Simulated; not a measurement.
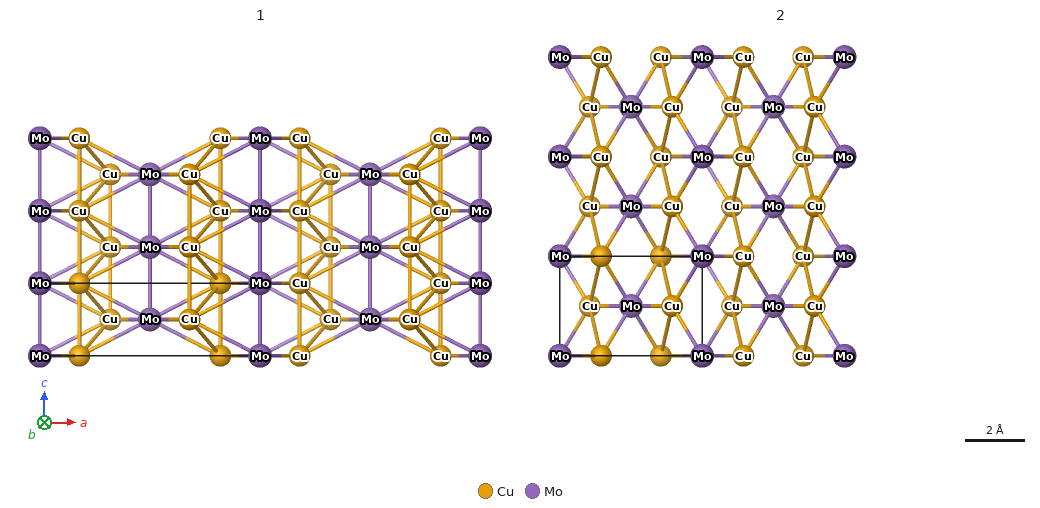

Two geometries of solid Cu$_{2}$Mo (a generated structure, set up in Pnnm) (coarse preliminary run), drawn at one scale. One is the start of a relaxation, the other its converged end. A ball-and-stick model of the cell of the calculation, repeated 2 × 1 × 3 with one cell outlined, seen along the b axis.

All numbers below come from DFT PBE, scalar-relativistic, plane waves, PAW. Set-up: plane-wave cutoff 420 eV; k-point mesh 4 × 4 × 6; occupations gaussian; smearing width 0.1 eV; no spin polarisation; cell and atoms relaxed; force threshold 0.04 eV/Å; at most 70 steps.

### Which geometry has the lower energy?

Structure 1 is the relaxed one. The largest moves relative to the cell, 1.19 Å, are those of Cu atoms. Mo stays in place. The volume changes by +2.4 %, with a 4.861 → 7.519 Å (+54.7 %), b 4.916 → 4.468 Å (−9.1 %), c 3.400 → 2.476 Å (−27.2 %). Among the contacts that change: Cu–Mo 3.673 → 2.611 Å, Mo–Mo 3.400 → 2.476 Å, Cu–Cu 3.400 → 2.476 Å, Cu–Cu 3.382 → 2.702 Å. New bonds form: Cu–Mo (3.67 → 2.61 Å). Among the angles between lasting bonds that change: Cu–Mo–Cu 78.3° → 125.6°, Cu–Mo–Cu 90.2° → 117.4°, Cu–Mo–Cu 89.8° → 62.6°. The space group (tolerance 0.01 Å) goes from Pnnm (No. 58) to Immm (No. 71). After 29 accepted moves (34 points after the start) the energy has fallen by 2097 meV per atom. The largest force component goes from 0.78 to 0.0014 eV/Å. The pressure goes from 72.26 to 0.05 GPa. The line search rejected the trial steps at points 20, 22 of the run. At 3 points the geometry stayed and the basis and grid were re-selected for the new cell (energy shift of 186 meV per atom at most each time).

Cost: the PBE cell relaxation behind this (6 atoms in its input) took 7.6 min of wall time on one thread of AMD EPYC 7R43 (Zen 3), with a peak memory of 0.52 GiB. Launch command: `dft run input.yaml --threads 1 --pin off --max-ram 2560MiB --backend cpu --events-out ev --progress --plain --runs-dir out`. The host was shared, so the time is rough. The program was a development build.
